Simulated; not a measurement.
# Layer-resolved density of states of Zr₂CS₂ MXene under blue phosphorene

The density of states of Zr₂CS₂ MXene under blue phosphorene, projected onto the atoms of each layer (PBE-D3(BJ), 66 × 66 k-points in the plane). Symbols along the top name the layers, the dashed line is the Fermi level. The brightest or darkest 1 % of values share one colour.

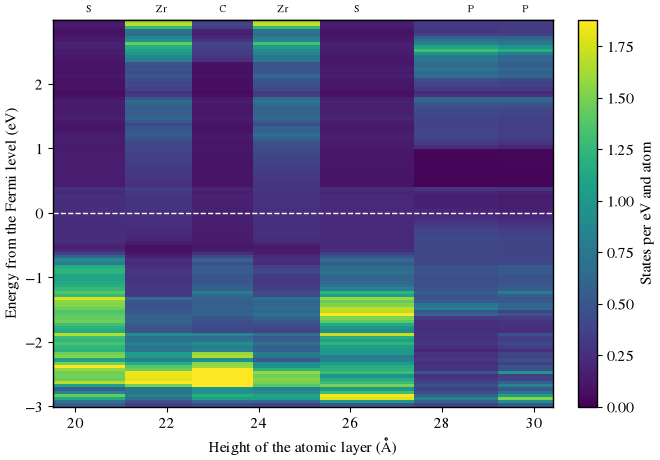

Within 1 eV of the Fermi level the S layer at 20.3 Å has the most states, 0.34 per eV and atom, and the C layer at 23.2 Å the fewest, 0.20. Both sheets share one cell in the plane, so at least one of them is strained.

Values given without a source come from calculations.

Cost of the run (SCF, bands and DOS, PBE-D3(BJ), Zr2P2CS2, 7 atoms, k-mesh 66×66×1, cutoff 420 eV): 5.2 min of wall time on 4 threads of Arm Neoverse V1, shared host.
